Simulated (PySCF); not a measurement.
## Ge₃H₆O: EPR calculation

Ge₃H₆O, multiplicity 3, SMILES [GeH3][O][Ge][GeH3], computed with UKS BHandHLYP, IGLO-III on O, def2-TZVP-core on Ge, pcH-1 on H, non-relativistic, mean-field spin-orbit, GIAO (PySCF 2.14.0).

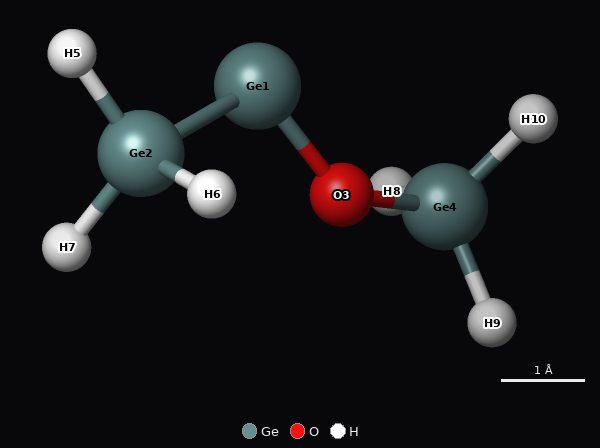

Figure 1. The structure as given in the input (ball-and-stick view, seen at a tilt; atoms are numbered from 1 in the order of the input). Sticks mark near contacts. Bond lengths as drawn: Ge–Ge 2.46 Å, Ge–H 1.54 Å and Ge–O 1.78 to 1.79 Å.

Input:
```
{"job": {"kind": "epr", "xc": "BHandHLYP"}, "charge": 0, "multiplicity": 3}
Ge    -0.164559    -1.079862     0.501858
Ge     1.610582    -1.927584    -0.975440
O     -0.438257     0.661895     0.199000
Ge    -1.503112     1.912417     0.882726
H      1.720652    -3.422324    -0.633030
H      2.942968    -1.204981    -0.694055
H      1.217371    -1.732688    -2.453057
H     -2.963687     1.589732     0.511730
H     -1.047397     3.234258     0.247089
H     -1.332969     1.943513     2.414626
```

The first line tells a small driver script what to run in PySCF; the rest is the geometry in Å.

Run on 1 CPU thread, shared host.

Run as:
```bash
OMP_NUM_THREADS=1 python <driver script> task.json out
```

Output:
```
UKS, coarse grid
  cycle   1  E = -6309.54465012  |g| = 1.89e+00
  cycle   2  E = -6309.17132830  |g| = 1.45e+00
  cycle   3  E = -6309.58437023  |g| = 7.44e-01
  cycle   4  E = -6309.76800415  |g| = 1.36e-01
  cycle   5  E = -6309.77060387  |g| = 4.68e-02
  cycle   6  E = -6309.77133209  |g| = 5.73e-03
  cycle   7  E = -6309.77138371  |g| = 3.15e-03
  cycle   8  E = -6309.77139488  |g| = 1.38e-03
  cycle   9  E = -6309.77139920  |g| = 6.45e-04
UKS, final grid
  cycle   1  E = -6309.77140861  |g| = 2.85e-04
  cycle   2  E = -6309.77140873  |g| = 2.30e-04
  cycle   3  E = -6309.77140876  |g| = 1.07e-04
  cycle   4  E = -6309.77140879  |g| = 7.70e-05
  cycle   5  E = -6309.77140880  |g| = 1.77e-05
E = -6309.77140880 Eh   <S^2> = 2.0077 (exact 2.0000)
g shifts (ppm)      1          2          3
  rmc          -173       -173       -173
  gc             24         34         -5
  oz_so      -12806       -768        492
  total      -12954       -906        314
hyperfine (MHz)  atom isotope    a_iso     a_fc   dipolar eigenvalues
    0  73Ge    -126.20    -130.33    -27.63     -3.96     31.59
    1  73Ge     -41.47     -42.12    -14.66      7.01      7.65
    2   17O     -12.93     -12.54    -14.28     -2.36     16.64
    3  73Ge       0.43       0.43     -0.29     -0.14      0.43
    4    1H      -2.06      -2.08     -2.62     -0.99      3.61
    5    1H      43.69      43.67     -2.67     -0.09      2.76
    6    1H      43.30      43.28     -2.67     -0.09      2.76
    7    1H      -0.60      -0.60     -1.24     -1.02      2.26
    8    1H      -0.17      -0.16     -0.97     -0.93      1.90
    9    1H      -0.71      -0.71     -1.30     -1.09      2.39
zero-field splitting (cm-1)  D = 14.3750  E = 4.1233  (spin-spin 0.1303, spin-orbit 14.4637)
```

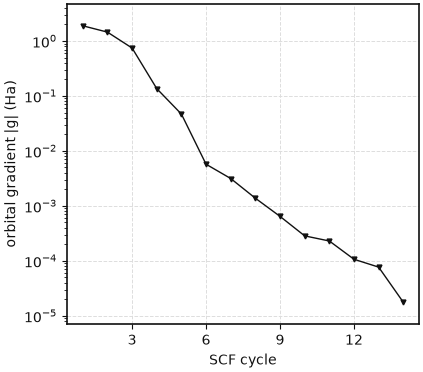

Figure 2. Convergence of the self-consistent field: orbital gradient |g| against the SCF cycle. All cycles printed in the log are drawn one after another.

Results in brief:

- outcome: converged
- total energy: −6309.771409 hartree
- ⟨S²⟩: 2.008
- isotropic g: 1.9978
- wall time: 6.8 min
- peak memory: 1.5 GiB

Hardware used: one thread of AMD EPYC 9R45. The machine was shared with other jobs.
